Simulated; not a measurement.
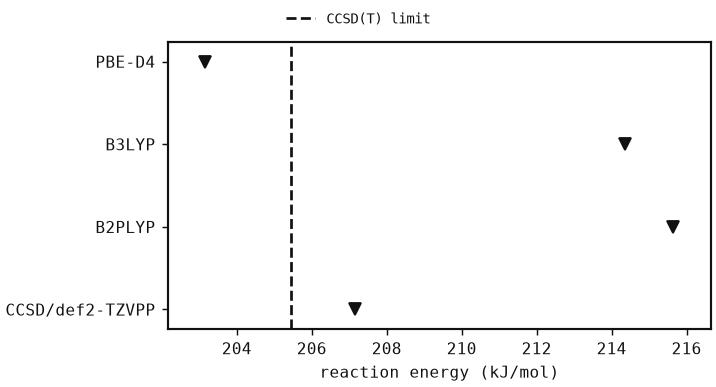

Electronic reaction energy of YHOClF ([OH][Y]([F])[Cl]) + CH₄ (C) → CH₃ClFY ([CH3][Y]([F])[Cl]) + H₂O (O) (SMILES in brackets) at several levels (functionals in def2-TZVPP unless a basis is named), isolated molecules at PBE0-D4 triple-zeta geometries, minima by their frequencies, no zero-point or thermal terms. The line is frozen-core CCSD(T) at the basis limit (MP2 extrapolated from triple and quadruple zeta, plus CCSD(T) less MP2 in a smaller set). B2PLYP holds a correlation term that converges slowly with the basis, so part of the distance to the limit is basis error. No dispersion term is added to B3LYP and B2PLYP. The distance of CCSD/def2-TZVPP to the limit includes basis error. Core potentials past Kr.

What do zero-point energy and temperature add?

Zero-point change −6.8 kJ/mol; at 298.15 K and 1 bar the CCSD(T) limit plus thermal terms gives an enthalpy of reaction of 201.2 and a free energy of 190.4 kJ/mol (harmonic PBE0-D4 modes, ideal gas).

Give the values.

```
          level  kJ/mol  less CCSD(T) limit
         PBE-D4   203.2                −2.3
          B3LYP   214.4                 8.9
         B2PLYP   215.6                10.2
CCSD/def2-TZVPP   207.1                 1.7
  CCSD(T) limit   205.4                 0.0
```

Note: outer-core shells are correlated without core-valence functions, which makes the correlated values less sure.
